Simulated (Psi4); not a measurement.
# GeH2 (SMILES [GeH2]) at CAM-B3LYP/def2-TZVP

Aim: the vertical singlet–triplet gap of GeH2 at CAM-B3LYP/def2-TZVP, from 2 runs. 

The results are computed with Psi4 1.11.

4 further runs of the same task are left out: 4 set aside as unsound or not needed. Runs told in other sessions of the task aren't counted.

## Step 1: The molecule

The species is GeH2 (3 atoms), meant as a singlet with charge 0. As SMILES, `[GeH2]`. The coordinates come from a PBE0-D4/def2-TZVP relaxation.

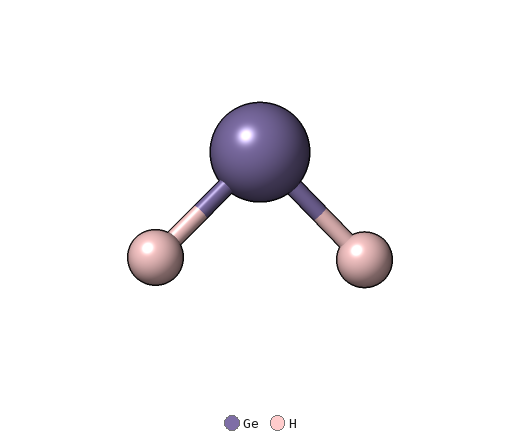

The structure, seen from a chosen angle (germanium purple, hydrogen pink).

## Step 2: The energy at CAM-B3LYP/def2-TZVP

geh2.dat

```
memory 1600 mb

molecule m {
  0 1
  Ge    -0.570100     0.405100    -0.263700
  H      0.783000     0.743600     0.509000
  H     -0.212900    -1.148700    -0.245300
  symmetry c1
}

set puream true
set scf_type pk
set dft_radial_points 99
set dft_spherical_points 590
set d_convergence 1e-06
set e_convergence 1e-06

energy('cam-b3lyp/def2-TZVP')
print_variables()
```

Started as:

```console
$ psi4 -n 1 geh2.dat geh2.out
```

geh2.out:

```text
[...]
  Running in c1 symmetry.
[...]
  Nuclear repulsion =   21.473702028079785
[...]
  Multiplicity = 1
[...]
  Nalpha       = 17
  Nbeta        = 17
[...]
    Number of basis functions: 60
[...]
   @RKS iter   1: -2076.79144991450585   -2.15195e+00   5.01491e-02 DIIS/ADIIS
[...]
   @RKS iter   8: -2078.26281518502947   -1.24055e-08   2.71521e-07 DIIS
[...]
    Orbital Energies [Eh]
    ---------------------
    Doubly Occupied:
       1A   -398.814165     2A    -49.850970     3A    -44.376363
       4A    -44.372356     5A    -44.371400     6A     -6.293413
       7A     -4.474968     8A     -4.462577     9A     -4.459317
      10A     -1.295628    11A     -1.292225    12A     -1.289526
      13A     -1.281902    14A     -1.279208    15A     -0.592840
      16A     -0.374355    17A     -0.300963
[...]
  @RKS Final Energy: -2078.26281518502947
   => Energetics <=
    Nuclear Repulsion Energy =             21.4737020280797850
    One-Electron Energy =               -2938.1627437598344841
    Two-Electron Energy =                 900.6589359921724736
    DFT Exchange-Correlation Energy =     -62.2327094454472771
    Empirical Dispersion Energy =           0.0000000000000000
    VV10 Nonlocal Energy =                  0.0000000000000000
    Total Energy =                      -2078.2628151850294671
[...]
 Multipole Moments:
 ------------------------------------------------------------------------------------
     Multipole            Electronic (a.u.)      Nuclear  (a.u.)        Total (a.u.)
 ------------------------------------------------------------------------------------
 L = 1.  Multiply by 2.5417464519 to convert [e a0] to [Debye]
 Dipole X            :         -2.0243719            1.9501117           -0.0742602
 Dipole Y            :          1.3145954           -1.2664574            0.0481381
 Dipole Z            :          0.0000000           -0.0000000            0.0000000
 Magnitude           :                                                    0.0884977
[...]
```

It took 3.6 s on 1 thread of Intel Xeon 6975P-C (Granite Rapids), shared host; peak memory 0.55 GiB.

## Step 3: The triplet

input.inp

```
memory 1600 mb

molecule {
  0 3
  Ge    -0.570100     0.405100    -0.263700
  H      0.783000     0.743600     0.509000
  H     -0.212900    -1.148700    -0.245300
  units angstrom
  symmetry c1
}

set {
  reference uks
  puream true
  scf_type pk
  dft_radial_points 99
  dft_spherical_points 590
  d_convergence 1e-06
  e_convergence 1e-06
  maxiter 100
}

energy("cam-b3lyp/def2-TZVP")
print_variables()
```

Started as:

```console
$ psi4 -n 1 input.inp input.out
```

input.out:

```text
[...]
  Running in c1 symmetry.
[...]
  Nuclear repulsion =   21.473702028079785
[...]
  Multiplicity = 3
[...]
  Nalpha       = 18
  Nbeta        = 16
[...]
    Number of basis functions: 60
[...]
   @UKS iter   1: -2076.70621952681131   -2.06672e+00   5.03901e-02 ADIIS/DIIS
[...]
   @UKS iter   9: -2078.20603430215760   -1.82774e-07   8.73321e-07 DIIS
[...]
   @S^2 Observed:                2.003078162E+00
[...]
    Orbital Energies [Eh]
    ---------------------
    Alpha Occupied:
       1A   -398.819036     2A    -49.855481     3A    -44.379027
       4A    -44.378853     5A    -44.377173     6A     -6.299635
       7A     -4.473999     8A     -4.473309     9A     -4.469661
      10A     -1.296477    11A     -1.296075    12A     -1.295788
      13A     -1.292443    14A     -1.292141    15A     -0.622815
      16A     -0.396745    17A     -0.353114    18A     -0.245881
    Alpha Virtual:
      19A      0.054103    20A      0.079824    21A      0.194753
      22A      0.212116    23A      0.215981    24A      0.224086
      25A      0.243499    26A      0.308293    27A      0.353519
[...]
  @UKS Final Energy: -2078.20603430215760
   => Energetics <=
    Nuclear Repulsion Energy =             21.4737020280797850
    One-Electron Energy =               -2937.9359608845588809
    Two-Electron Energy =                 900.4705504652021091
    DFT Exchange-Correlation Energy =     -62.2143259108808664
    Empirical Dispersion Energy =           0.0000000000000000
    VV10 Nonlocal Energy =                  0.0000000000000000
    Total Energy =                      -2078.2060343021576045
  UHF NO Occupations:
  HONO-2 :   16  A 1.9992091
  HONO-1 :   17  A 1.0000000
[...]
 Multipole Moments:
 ------------------------------------------------------------------------------------
     Multipole            Electronic (a.u.)      Nuclear  (a.u.)        Total (a.u.)
 ------------------------------------------------------------------------------------
 L = 1.  Multiply by 2.5417464519 to convert [e a0] to [Debye]
 Dipole X            :         -2.1418552            1.9501117           -0.1917435
 Dipole Y            :          1.3909347           -1.2664574            0.1244773
 Dipole Z            :          0.0000000           -0.0000000            0.0000000
 Magnitude           :                                                    0.2286048
[...]
```

Run time: 5.4 s. Hardware: 1 thread of Intel Xeon 6975P-C (Granite Rapids), shared host; peak memory 0.55 GiB.

## Step 4: What came out

Level: CAM-B3LYP/def2-TZVP.

| quantity | value |
| --- | --- |
| singlet: total energy | -2078.26282 Eh |
| singlet: dipole moment | 0.22 D |
| singlet: HOMO energy | -8.19 eV |
| singlet: LUMO energy | -1.97 eV |
| singlet: HOMO–LUMO gap | 6.22 eV |
| triplet: total energy | -2078.20603 Eh |
| triplet: dipole moment | 0.58 D |
| triplet: HOMO energy (highest over α and β) | -6.69 eV |
| triplet: LUMO energy (lowest over α and β) | -3.60 eV |
| triplet: ⟨S²⟩ | 2.003 |
| vertical energy of the triplet above the singlet | 1.545 eV |

In words: At this shape the triplet lies 1.55 eV (36 kcal/mol) above the singlet.
